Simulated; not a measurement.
# AlBH5Si with multiplicity 2: molecular dynamics

Purpose: to follow the molecule's vibrations and see whether its bonds hold. The start is relaxed first. Runs: 150 steps of 0.5 fs at constant energy, with velocities drawn for 1000 K; 150 steps of 0.5 fs under a Langevin thermostat at 400 K. SMILES of the start: B[SiH2][AlH].

Method: UHF/cc-pVDZ.

**1. The structure to begin with**

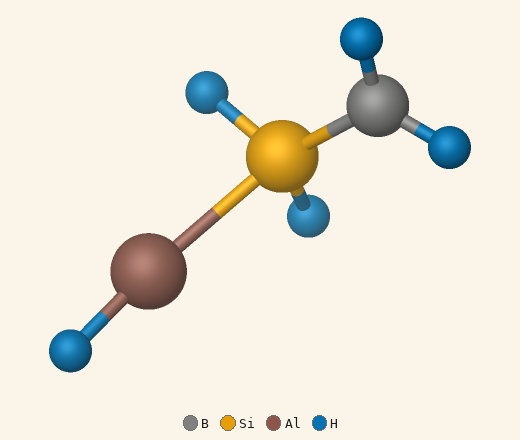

The starting structure, seen from a free direction (boron grey, silicon amber, aluminium brown, hydrogen blue).

As a file:

```xyz
8

B    -1.2935    0.8399   -1.0306
Si    0.2447    0.4406    0.0352
Al    1.1374   -1.5999    1.1185
H    -2.3300    1.0837   -0.5297
H    -1.2818    0.6693   -2.1946
H     0.4596    1.0816    1.3964
H     1.6542    0.5816   -0.5165
H     1.4093   -3.0968    1.7213
```

**2. Preparing the start**

Input file input.yaml:

```yaml
crystal:
  periodic: [false, false, false]
  atoms:
    - { symbol: B, position_ang: [-1.29346, 0.83987, -1.03055] }
    - { symbol: Si, position_ang: [0.24467, 0.44065, 0.03523] }
    - { symbol: Al, position_ang: [1.13741, -1.59986, 1.11852] }
    - { symbol: H, position_ang: [-2.32997, 1.08371, -0.52969] }
    - { symbol: H, position_ang: [-1.28177, 0.66931, -2.19464] }
    - { symbol: H, position_ang: [0.45959, 1.08159, 1.39637] }
    - { symbol: H, position_ang: [1.65419, 0.58155, -0.51655] }
    - { symbol: H, position_ang: [1.40934, -3.09681, 1.72131] }
magnetization:
  spin_polarized: true
  initial_magnetization: 1
basis:
  gaussian: { orbitals: cc-pVDZ }
hamiltonian:
  xc: hf
relax:
  f_tol: 0.02
  max_steps: 40
```

Command:

```console
> dft run input.yaml --threads 1 --pin off --max-ram 2048MiB --backend cpu --events-out ev --progress --plain --runs-dir out
```

The log of the run, cut to the lines that bear on the results:

```text
Warning: RAYON_NUM_THREADS=1 ignored (pool sized by the plan → 1); use --threads N
[...]
Functional definition: HF
[...]
820 factors; integrals over basis functions are off by at most 4.4e-4 eV
[...]
mean field -15192.99871903 eV, -558.3324047398 hartree, gradient 1.7e-5 eV, S^2 0.776024; 2 other end points of the search recorded, 0 dependent functions left out
[...]
reference -15192.99871903 eV, -558.3324047398 hartree; 19, 18 occupied and 56, 57 virtual orbitals, 820 factors
relax step   1: F+E_penalty+E_count = -15192.99871903 eV  Δ(F+E_penalty+E_count) = +0.000e0 eV  max|allowed force component| = 2.376e0 eV/Å  Δτ_max = 0.0000 Å  (192 SCF iters, accepted)
[...]
relax step   4: F+E_penalty+E_count = -15193.86117070 eV  Δ(F+E_penalty+E_count) = -1.014e-1 eV  max|allowed force component| = 3.737e-1 eV/Å  Δτ_max = 0.1950 Å  (46 SCF iters, accepted)
[...]
relax step   7: F+E_penalty+E_count = -15194.01277338 eV  Δ(F+E_penalty+E_count) = -2.083e-2 eV  max|allowed force component| = 2.151e-1 eV/Å  Δτ_max = 0.1940 Å  (46 SCF iters, accepted)
[...]
relax step  10: F+E_penalty+E_count = -15194.03825531 eV  Δ(F+E_penalty+E_count) = -2.930e-3 eV  max|allowed force component| = 4.975e-2 eV/Å  Δτ_max = 0.0306 Å  (44 SCF iters, accepted)
[...]
relax step  11: F+E_penalty+E_count = -15194.03925418 eV  Δ(F+E_penalty+E_count) = -9.989e-4 eV  max|allowed force component| = 6.190e-3 eV/Å  Δτ_max = 0.0395 Å  (40 SCF iters, accepted)
[...]
relax step  12: F+E_penalty+E_count = -15194.03937589 eV  Δ(F+E_penalty+E_count) = -1.217e-4 eV  max|allowed force component| = 3.812e-3 eV/Å  Δτ_max = 0.0229 Å  (38 SCF iters, accepted)
820 factors; integrals over basis functions are off by at most 4.2e-4 eV
[...]
mean field -15194.03937589 eV, -558.3706481741 hartree, gradient 2.8e-5 eV, S^2 0.769400; 1 other end points of the search recorded, 0 dependent functions left out
[...]
reference -15194.03937589 eV, -558.3706481741 hartree; 19, 18 occupied and 56, 57 virtual orbitals, 820 factors
Total energy: -15194.03937589 eV, -558.3706481741 hartree
Atom 0 at    -1.118125     0.422131    -0.809272 Å, force    -0.002089    -0.003812    -0.001295 eV/Å
Atom 1 at     0.616014     0.668605     0.202182 Å, force     0.000442     0.003504     0.000866 eV/Å
Atom 2 at     1.245199    -1.577285     1.172520 Å, force     0.000573     0.000056     0.000933 eV/Å
Atom 3 at    -2.176746     0.517700    -0.251297 Å, force     0.000392     0.000898     0.000136 eV/Å
Atom 4 at    -1.118143     0.076441    -1.958990 Å, force     0.000304     0.001175     0.000387 eV/Å
Atom 5 at     0.504132     1.628705     1.341270 Å, force     0.000566    -0.000556    -0.000051 eV/Å
Atom 6 at     1.747448     1.118837    -0.662762 Å, force     0.000028    -0.001559     0.000134 eV/Å
Atom 7 at     0.300221    -2.855124     0.966350 Å, force    -0.000216     0.000294    -0.001112 eV/Å
Dipole moment:     0.073218    -0.052337     0.054550 e Å
```

It took 27 s on 1 thread of Intel Xeon 6975P-C (Granite Rapids), shared host; peak memory 0.19 GiB.

Relaxation path:

| step | energy from step 1 (eV) | largest force component (eV/Å) |
| --- | --- | --- |
| 1 | 0.0000 | 2.3761 |
| 2 | -0.5125 | 1.1528 |
| 3 | -0.7610 | 0.5571 |
| 4 | -0.8625 | 0.3737 |
| 5 | -0.9356 | 0.1882 |
| 6 | -0.9932 | 0.1439 |
| 7 | -1.0141 | 0.2151 |
| 8 | -1.0366 | 0.1202 |
| 9x | -1.0339 | 0.4000 |
| 10 | -1.0395 | 0.0497 |
| 11 | -1.0405 | 0.0062 |
| 12 | -1.0407 | 0.0038 |

Step 1 is the start. 1 step was tried and not accepted (marked x).

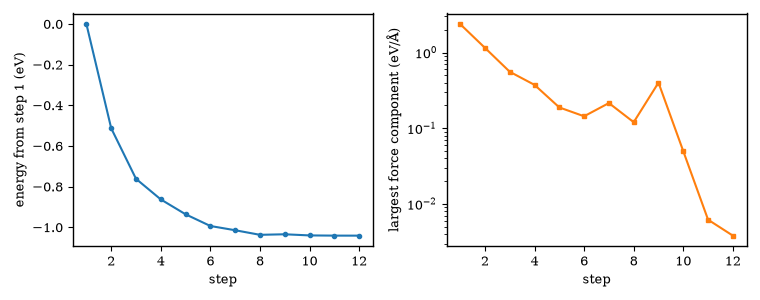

How energy and force went from step to step.

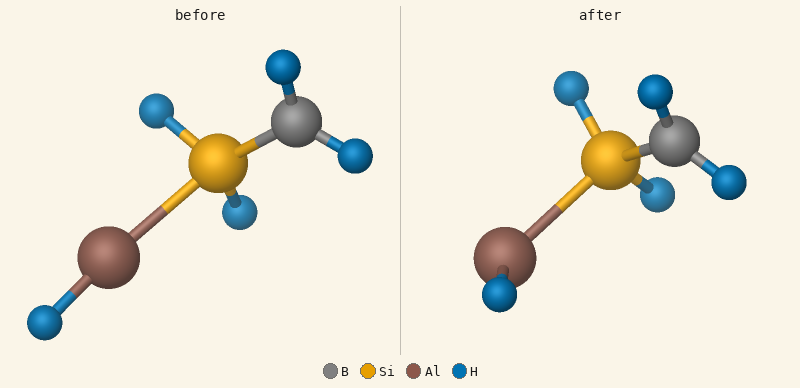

The structure before (left) and after (right), drawn at the same scale.

After: Bond lengths: B1–Si2 2.023 Å, Si2–Al3 2.526 Å, B1–H4 1.200 Å, B1–H5 1.201 Å, Si2–H6 1.494 Å, Si2–H7 1.494 Å, Al3–H8 1.603 Å. Angles: B1–Si2–Al3 107.3°, B1–Si2–H6 113.3°, B1–Si2–H7 113.4°, Al3–Si2–H6 107.3°, Al3–Si2–H7 107.6°, H6–Si2–H7 107.7°, Si2–B1–H4 120.9°, Si2–B1–H5 120.9°, H4–B1–H5 117.9°, Si2–Al3–H8 120.8°.

**3. Run 1**

150 steps of 0.5 fs at constant energy, with velocities drawn for 1000 K, from the relaxed start.

Input file input.yaml:

```yaml
crystal:
  periodic: [false, false, false]
  atoms:
    - { symbol: B, position_ang: [-1.118125, 0.422131, -0.809272] }
    - { symbol: Si, position_ang: [0.616014, 0.668605, 0.202182] }
    - { symbol: Al, position_ang: [1.245199, -1.577285, 1.17252] }
    - { symbol: H, position_ang: [-2.176746, 0.5177, -0.251297] }
    - { symbol: H, position_ang: [-1.118143, 0.076441, -1.95899] }
    - { symbol: H, position_ang: [0.504132, 1.628705, 1.34127] }
    - { symbol: H, position_ang: [1.747448, 1.118837, -0.662762] }
    - { symbol: H, position_ang: [0.300221, -2.855124, 0.96635] }
magnetization:
  spin_polarized: true
  initial_magnetization: 1
basis:
  gaussian: { orbitals: cc-pVDZ }
hamiltonian:
  xc: hf
md:
  timestep: 0.5
  n_steps: 150
  ensemble: nve
  temperature: 1000.0
  initial_velocities: maxwell_boltzmann
  seed: 536889
```

Command:

```console
> dft run input.yaml --threads 1 --pin off --max-ram 2048MiB --backend cpu --events-out ev --progress --plain --runs-dir out
```

The log of the run, cut to the lines that bear on the results:

```text
Warning: RAYON_NUM_THREADS=1 ignored (pool sized by the plan → 1); use --threads N
[...]
[... 1 set-up line as earlier in the session ...]
[...]
821 factors; integrals over basis functions are off by at most 3.9e-4 eV
[...]
mean field -15194.03937595 eV, -558.3706481762 hartree, gradient 6.6e-5 eV, S^2 0.769402; 0 other end points of the search recorded, 0 dependent functions left out
[...]
reference -15194.03937595 eV, -558.3706481762 hartree; 19, 18 occupied and 56, 57 virtual orbitals, 821 factors
md step     0: t =     0.00 fs  T =  1000.0 K  F+E_penalty+E_count = -15194.03937595 eV  E_kin = 0.775560 eV  conserved = -15193.26381595 eV  (126 SCF iters)
[...]
md step    18: t =     9.00 fs  T =   351.0 K  F+E_penalty+E_count = -15193.53507655 eV  E_kin = 0.272259 eV  conserved = -15193.26281774 eV  (42 SCF iters)
[...]
md step    36: t =    18.00 fs  T =   643.2 K  F+E_penalty+E_count = -15193.76180559 eV  E_kin = 0.498856 eV  conserved = -15193.26294963 eV  (35 SCF iters)
[...]
md step    54: t =    27.00 fs  T =   457.5 K  F+E_penalty+E_count = -15193.61778632 eV  E_kin = 0.354829 eV  conserved = -15193.26295717 eV  (42 SCF iters)
[...]
md step    72: t =    36.00 fs  T =   514.9 K  F+E_penalty+E_count = -15193.66266426 eV  E_kin = 0.399321 eV  conserved = -15193.26334288 eV  (44 SCF iters)
md step    73: t =    36.50 fs  T =   535.4 K  F+E_penalty+E_count = -15193.67855309 eV  E_kin = 0.415246 eV  conserved = -15193.26330740 eV  (53 SCF iters)
md step    74: t =    37.00 fs  T =   547.1 K  F+E_penalty+E_count = -15193.68751873 eV  E_kin = 0.424295 eV  conserved = -15193.26322418 eV  (48 SCF iters)
```

**4. The output, continued: dynamics from the start**

The log, continued, cut to the lines that bear on the results:

```text
md step    75: t =    37.50 fs  T =   551.5 K  F+E_penalty+E_count = -15193.69082516 eV  E_kin = 0.427709 eV  conserved = -15193.26311572 eV  (48 SCF iters)
[...]
md step    94: t =    47.00 fs  T =   434.9 K  F+E_penalty+E_count = -15193.60019778 eV  E_kin = 0.337303 eV  conserved = -15193.26289498 eV  (38 SCF iters)
[...]
md step   113: t =    56.50 fs  T =   415.9 K  F+E_penalty+E_count = -15193.58512457 eV  E_kin = 0.322543 eV  conserved = -15193.26258196 eV  (47 SCF iters)
[...]
md step   132: t =    66.00 fs  T =   551.0 K  F+E_penalty+E_count = -15193.69035697 eV  E_kin = 0.427346 eV  conserved = -15193.26301077 eV  (46 SCF iters)
[...]
md step   149: t =    74.50 fs  T =   359.4 K  F+E_penalty+E_count = -15193.54142404 eV  E_kin = 0.278732 eV  conserved = -15193.26269177 eV  (42 SCF iters)
[...]
md step   150: t =    75.00 fs  T =   364.3 K  F+E_penalty+E_count = -15193.54509075 eV  E_kin = 0.282501 eV  conserved = -15193.26259004 eV  (117 SCF iters)
Total energy: -15193.54509075 eV, -558.3524835304 hartree
Atom 0 at    -1.051767     0.192030    -0.789105 Å, force     0.516277     1.049234     1.633179 eV/Å
Atom 1 at     0.663127     0.775779     0.243618 Å, force    -0.683744    -1.913525    -1.523659 eV/Å
Atom 2 at     1.177915    -1.583565     1.087589 Å, force    -0.668593    -0.578687     0.247577 eV/Å
Atom 3 at    -1.992273     0.368158    -0.085084 Å, force    -0.719840    -0.282191    -0.200751 eV/Å
Atom 4 at    -1.141765    -0.325991    -1.855275 Å, force     0.233424    -0.069595    -0.145681 eV/Å
Atom 5 at     0.697904     1.483661     1.520449 Å, force    -0.294764     0.716850     0.182835 eV/Å
Atom 6 at     1.601759     1.193490    -0.798716 Å, force     0.792825     0.415358     0.141503 eV/Å
Atom 7 at    -0.131999    -2.583109     1.555811 Å, force     0.824416     0.662557    -0.335002 eV/Å
Dipole moment:     0.115574     0.105710    -0.009573 e Å
```

Run time: 3.5 min. Hardware: 1 thread of Intel Xeon 6975P-C (Granite Rapids), shared host; peak memory 0.19 GiB.

**5. What the atoms did**

The trajectory, every 8 steps (energies from step 0):

| time (fs) | T (K) | potential energy change (meV/atom) | total energy change (meV/atom) |
| --- | --- | --- | --- |
| 0.0 | 1000 | 0.0 | 0.00 |
| 4.0 | 622 | 36.8 | 0.17 |
| 8.0 | 397 | 58.6 | 0.12 |
| 12.0 | 279 | 70.1 | 0.18 |
| 16.0 | 547 | 44.0 | 0.08 |
| 20.0 | 695 | 29.6 | 0.09 |
| 24.0 | 552 | 43.6 | 0.15 |
| 28.0 | 426 | 55.7 | 0.09 |
| 32.0 | 230 | 74.9 | 0.21 |
| 36.0 | 515 | 47.1 | 0.06 |
| 40.0 | 541 | 44.6 | 0.14 |
| 44.0 | 636 | 35.4 | 0.05 |
| 48.0 | 328 | 65.3 | 0.18 |
| 52.0 | 321 | 65.9 | 0.09 |
| 56.0 | 395 | 58.8 | 0.16 |
| 60.0 | 616 | 37.4 | 0.10 |
| 64.0 | 661 | 33.0 | 0.08 |
| 68.0 | 405 | 57.8 | 0.16 |
| 72.0 | 358 | 62.4 | 0.12 |
| 75.0 | 364 | 61.8 | 0.15 |

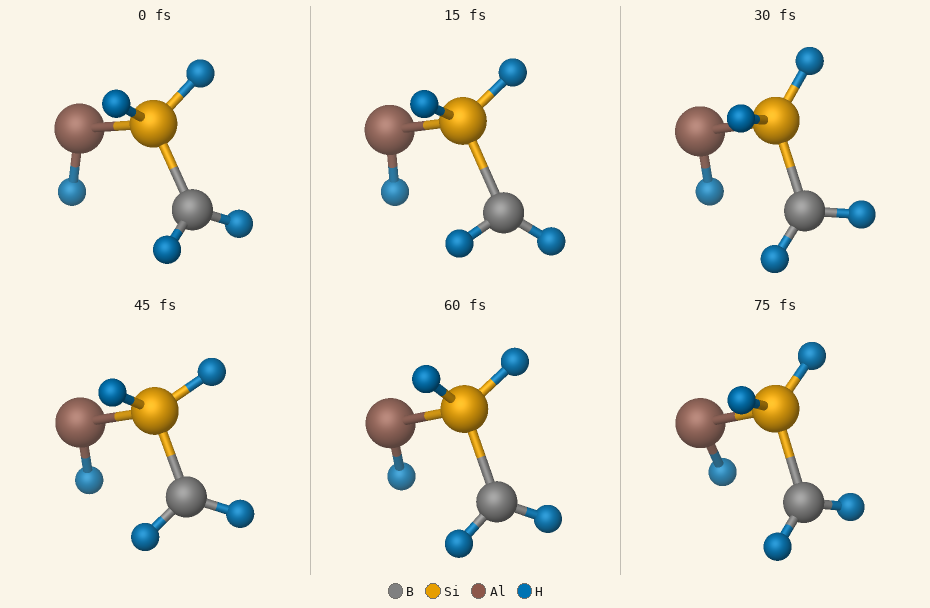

Six frames of the run, seen from a free direction. Sticks join atoms within a bonding distance in each frame.

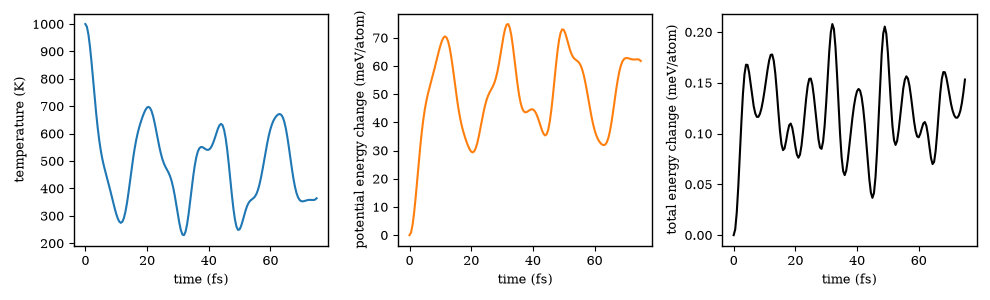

Time series of the run, each on its own scale.

**6. Frames from the trajectory**

Extended XYZ, with forces in eV/Å:

```xyz
8
time_fs=9.5 T=329 dE=0.5217
B    -1.199    0.405   -0.778    1.838   -1.016   -0.569
Si    0.660    0.677    0.221   -1.359    1.000    0.184
Al    1.238   -1.573    1.151   -0.204   -0.125    0.056
H    -2.385    0.423   -0.638    0.055    0.513    0.618
H    -0.860   -0.205   -1.759   -0.348    0.049   -0.453
H     0.356    1.743    1.281    0.790   -0.417   -0.242
H     1.858    1.069   -0.670   -0.907   -0.017    0.347
H     0.140   -2.732    0.933    0.135    0.014    0.060
8
time_fs=19.0 T=675 dE=0.2531
B    -1.166    0.320   -0.791    0.782    0.200   -0.164
Si    0.656    0.701    0.245   -1.569   -0.442   -0.051
Al    1.227   -1.570    1.132   -0.447   -0.366   -0.022
H    -2.329    0.671   -0.617    0.758   -0.231    0.145
H    -0.902   -0.394   -1.752   -0.396    0.244    0.344
H     0.693    1.753    1.271   -0.179    0.241    0.421
H     1.664    1.108   -0.710    0.618    0.134   -0.792
H     0.001   -2.653    0.938    0.434    0.221    0.119
8
time_fs=28.0 T=426 dE=0.4455
B    -1.059    0.253   -0.800   -0.616    1.112    0.928
Si    0.625    0.724    0.261    1.235   -0.561   -1.339
Al    1.212   -1.571    1.114    0.173    0.105    0.008
H    -2.034    0.862   -0.428   -0.283   -0.372   -0.328
H    -1.160   -0.530   -1.712    0.362    0.118    0.239
H     0.906    1.737    1.335   -0.766    0.036   -0.235
H     1.540    1.120   -0.915   -0.027   -0.245    0.692
H     0.004   -2.603    0.994   -0.078   -0.194    0.035
8
time_fs=37.5 T=551 dE=0.3486
B    -0.988    0.256   -0.749   -1.462    0.397    0.317
Si    0.617    0.728    0.247    1.480    0.110   -0.001
Al    1.201   -1.569    1.096   -0.402   -0.475    0.150
H    -1.977    0.831   -0.427   -0.553    0.107   -0.020
H    -1.157   -0.606   -1.539    0.414   -0.297   -0.418
H     0.590    1.817    1.316   -0.110   -0.398   -0.617
H     1.605    1.036   -0.864    0.114    0.101    0.573
H    -0.034   -2.687    1.099    0.519    0.456    0.016
8
time_fs=47.0 T=435 dE=0.4392
B    -1.038    0.277   -0.691    0.301   -0.861   -1.257
Si    0.646    0.727    0.230   -0.631   -0.104    0.694
Al    1.186   -1.573    1.083    0.592    0.488    0.227
H    -2.132    0.715   -0.525   -0.123    0.024    0.214
H    -0.866   -0.646   -1.451   -0.566    0.049   -0.226
H     0.221    1.821    1.089    0.535    0.607    0.909
H     1.832    1.057   -0.535    0.480    0.331   -0.643
H     0.081   -2.646    1.205   -0.588   -0.535    0.082
8
time_fs=56.0 T=395 dE=0.4702
B    -1.091    0.250   -0.716    0.673   -0.529   -0.906
Si    0.670    0.738    0.232   -0.318    1.341    0.627
Al    1.181   -1.572    1.078   -0.461   -0.741    0.436
H    -2.240    0.578   -0.487    0.603    0.014    0.201
H    -0.912   -0.647   -1.528   -0.401    0.324    0.107
H     0.319    1.885    1.198    0.441   -0.746   -0.115
H     2.014    1.195   -0.386   -1.091   -0.383   -0.185
H     0.009   -2.750    1.351    0.554    0.719   -0.165
8
time_fs=65.5 T=589 dE=0.3198
B    -1.085    0.196   -0.790    0.059    0.821    1.264
Si    0.674    0.770    0.249   -0.593   -1.044   -0.659
Al    1.172   -1.582    1.083    1.012    0.806   -0.181
H    -2.131    0.502   -0.246    0.270   -0.113   -0.178
H    -1.200   -0.569   -1.709    0.493    0.141   -0.075
H     0.676    1.657    1.454   -0.462    0.071   -0.217
H     1.813    1.207   -0.590    0.100    0.015   -0.170
H     0.081   -2.592    1.430   -0.878   -0.696    0.218
8
time_fs=75.0 T=364 dE=0.4943
B    -1.052    0.192   -0.789    0.516    1.049    1.633
Si    0.663    0.776    0.244   -0.684   -1.913   -1.524
Al    1.178   -1.584    1.088   -0.669   -0.579    0.248
H    -1.992    0.368   -0.085   -0.720   -0.282   -0.201
H    -1.142   -0.326   -1.855    0.233   -0.070   -0.146
H     0.698    1.484    1.520   -0.295    0.717    0.183
H     1.602    1.194   -0.799    0.793    0.415    0.141
H    -0.132   -2.583    1.556    0.824    0.663   -0.335
```

Reading of run 1. The temperature starts at 1000 K and averages 471 K in the second half, where it ranges from 249 to 672 K; a mean near half the start is what vibrations about a minimum give, since they share energy equally between motion and strain. The total energy strays from its start by at most 0.21 meV/atom, 0.4 % of the mean kinetic energy, which is good for a step of 0.5 fs. The bonds all hold.

**7. Run 2**

150 steps of 0.5 fs under a Langevin thermostat at 400 K, from the relaxed start.

input.yaml, as its differences from that of step 3:

```diff
@@ -21,5 +21,6 @@
   n_steps: 150
-  ensemble: nve
-  temperature: 1000.0
+  ensemble: nvt_langevin
+  temperature: 400.0
   initial_velocities: maxwell_boltzmann
-  seed: 536889
+  seed: 884960
+  friction: 0.01
```

Command:

```console
> dft run input.yaml --threads 1 --pin off --max-ram 2048MiB --backend cpu --events-out ev --progress --plain --runs-dir out
```

The log of the run, cut to the lines that bear on the results:

```text
Warning: RAYON_NUM_THREADS=1 ignored (pool sized by the plan → 1); use --threads N
[...]
[... 1 set-up line as earlier in the session ...]
[...]
821 factors; integrals over basis functions are off by at most 3.9e-4 eV
[...]
mean field -15194.03937595 eV, -558.3706481762 hartree, gradient 6.6e-5 eV, S^2 0.769402; 0 other end points of the search recorded, 0 dependent functions left out
[...]
reference -15194.03937595 eV, -558.3706481762 hartree; 19, 18 occupied and 56, 57 virtual orbitals, 821 factors
md step     0: t =     0.00 fs  T =   350.0 K  F+E_penalty+E_count = -15194.03937595 eV  E_kin = 0.361928 eV  (126 SCF iters)
[...]
md step    18: t =     9.00 fs  T =   180.4 K  F+E_penalty+E_count = -15193.86374582 eV  E_kin = 0.186525 eV  (44 SCF iters)
[...]
md step    36: t =    18.00 fs  T =   202.1 K  F+E_penalty+E_count = -15193.86752470 eV  E_kin = 0.209020 eV  (57 SCF iters)
[...]
md step    54: t =    27.00 fs  T =   317.9 K  F+E_penalty+E_count = -15193.92324670 eV  E_kin = 0.328779 eV  (39 SCF iters)
[...]
md step    72: t =    36.00 fs  T =   280.5 K  F+E_penalty+E_count = -15193.75670527 eV  E_kin = 0.290109 eV  (40 SCF iters)
md step    73: t =    36.50 fs  T =   281.3 K  F+E_penalty+E_count = -15193.75941528 eV  E_kin = 0.290835 eV  (40 SCF iters)
md step    74: t =    37.00 fs  T =   293.8 K  F+E_penalty+E_count = -15193.76255527 eV  E_kin = 0.303775 eV  (48 SCF iters)
```

**8. More of the same log: dynamics from the start**

The log, continued, cut to the lines that bear on the results:

```text
md step    75: t =    37.50 fs  T =   311.2 K  F+E_penalty+E_count = -15193.76499687 eV  E_kin = 0.321809 eV  (44 SCF iters)
[...]
md step    94: t =    47.00 fs  T =   347.4 K  F+E_penalty+E_count = -15193.84826178 eV  E_kin = 0.359238 eV  (57 SCF iters)
[...]
md step   113: t =    56.50 fs  T =   164.8 K  F+E_penalty+E_count = -15193.71221887 eV  E_kin = 0.170401 eV  (45 SCF iters)
[...]
md step   132: t =    66.00 fs  T =   210.2 K  F+E_penalty+E_count = -15193.76846603 eV  E_kin = 0.217314 eV  (58 SCF iters)
[...]
md step   149: t =    74.50 fs  T =   282.5 K  F+E_penalty+E_count = -15193.87412985 eV  E_kin = 0.292121 eV  (56 SCF iters)
[...]
md step   150: t =    75.00 fs  T =   256.2 K  F+E_penalty+E_count = -15193.87053781 eV  E_kin = 0.264917 eV  (135 SCF iters)
Total energy: -15193.87053781 eV, -558.3644434891 hartree
Atom 0 at    -0.880255     0.092153    -0.857153 Å, force     0.158523    -0.380584     0.224806 eV/Å
Atom 1 at     0.651052     0.670481     0.277228 Å, force    -0.632001    -0.094923     1.009910 eV/Å
Atom 2 at     1.236425    -1.639349     1.256306 Å, force     0.074780     0.104459     0.078865 eV/Å
Atom 3 at    -1.998477    -0.052166    -0.498787 Å, force    -0.439830     0.181595     0.109974 eV/Å
Atom 4 at    -0.560809    -0.444324    -1.866836 Å, force    -0.021408     0.001078    -0.523935 eV/Å
Atom 5 at     0.366599     1.583611     1.449863 Å, force     0.016811    -0.170000    -0.301697 eV/Å
Atom 6 at     1.684609     1.276443    -0.536215 Å, force     0.784509     0.211850    -0.365642 eV/Å
Atom 7 at     0.463152    -2.174484     2.578035 Å, force     0.058616     0.146524    -0.232281 eV/Å
Dipole moment:     0.075525    -0.048225    -0.055855 e Å
```

Run time: 3.9 min. Hardware: 1 thread of Intel Xeon 6975P-C (Granite Rapids), shared host; peak memory 0.19 GiB.

(Part 1 of 2 ends here.)
